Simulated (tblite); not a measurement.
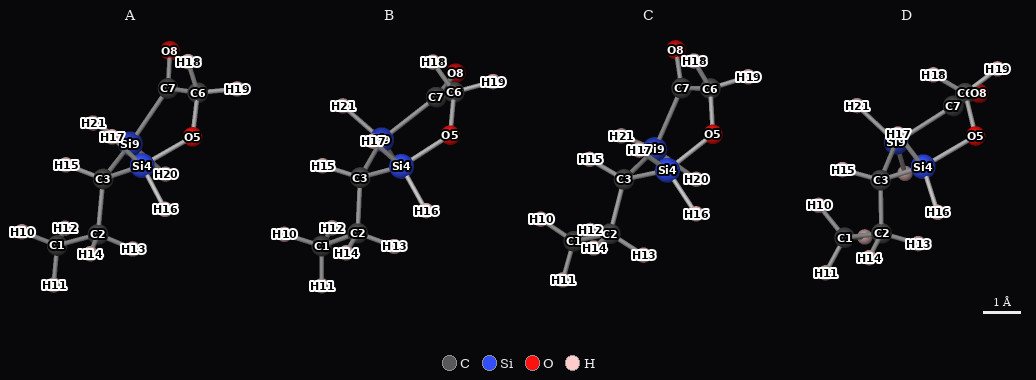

4 geometries from one relaxation of C5H12O2Si2, in shuffled order. A ball-and-stick model, seen from a free direction.

Level of theory: GFN2-xTB geometry optimisation, gas phase (tblite). 

Q: Order the frames from highest to lowest energy.

A: D, B, A, C. They are steps 0, 54, 102, 197, at +20.7 kcal/mol, +2.63 kcal/mol, +0.99 kcal/mol relative to the last. The largest move after the best rigid fit is that of O8, 1.75 Å. By element the largest moves are O 1.75 Å, H 1.46 Å, C 0.62 Å, Si 0.54 Å. Near-neighbour distances that change, for instance: Si4–O5 1.725 → 1.625 Å, C7–Si9 1.856 → 1.924 Å, C3–Si4 1.874 → 1.918 Å, C3–Si9 1.870 → 1.906 Å. Among the angles between lasting bonds that change: Si4–O5–C6 112.9° → 127.9°, O5–Si4–H16 108.9° → 98.4°, C1–C2–C3 105.6° → 113.0°. Groups turn about C7–Si9 by about 75°, C6–C7 by about 70°, C3–Si9 by about 50°. After 197 geometry steps the energy has fallen by 20.7 kcal/mol. Cost: 3.5 s on 1 thread of Arm Neoverse N1 (shared host).
